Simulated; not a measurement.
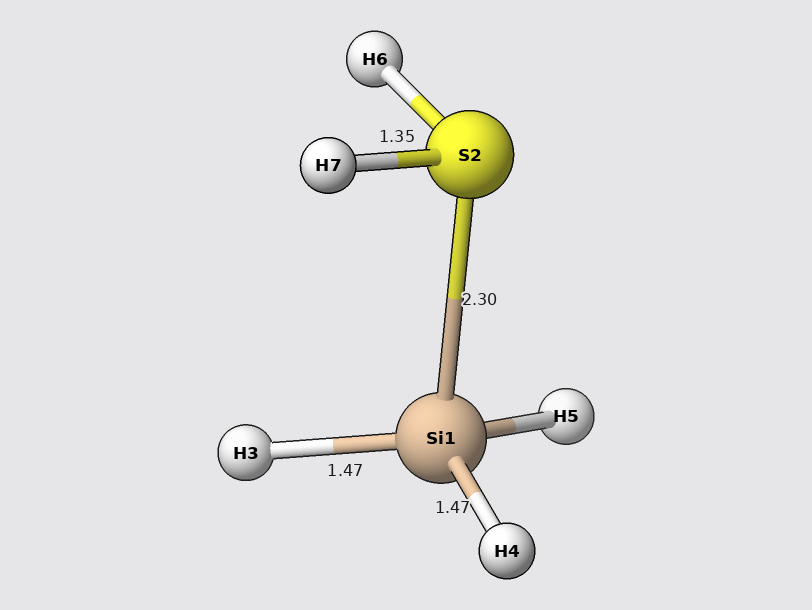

Bond lengths are marked in Å; every bond is drawn as one stick. The species has charge +1 and is a spin singlet. The geometry was computed by an optimisation with PBE0-D4/def2-TZVP. No frequency run is at hand to confirm it as a minimum.

Which of the marked bonds are single, double, triple or aromatic?

Answer. Si1–S2 single; Si1–H3 single; Si1–H4 single; S2–H7 single. This is one Lewis structure.

Give the structure as SMILES.

Answer. [SiH3][SH2+]

Timing: the PBE0-D4/def2-TZVP relaxation behind this (7 atoms in its input) took 11 s on 2 threads of Arm Neoverse V1. The host was shared, so the time is rough. The program was a development build.
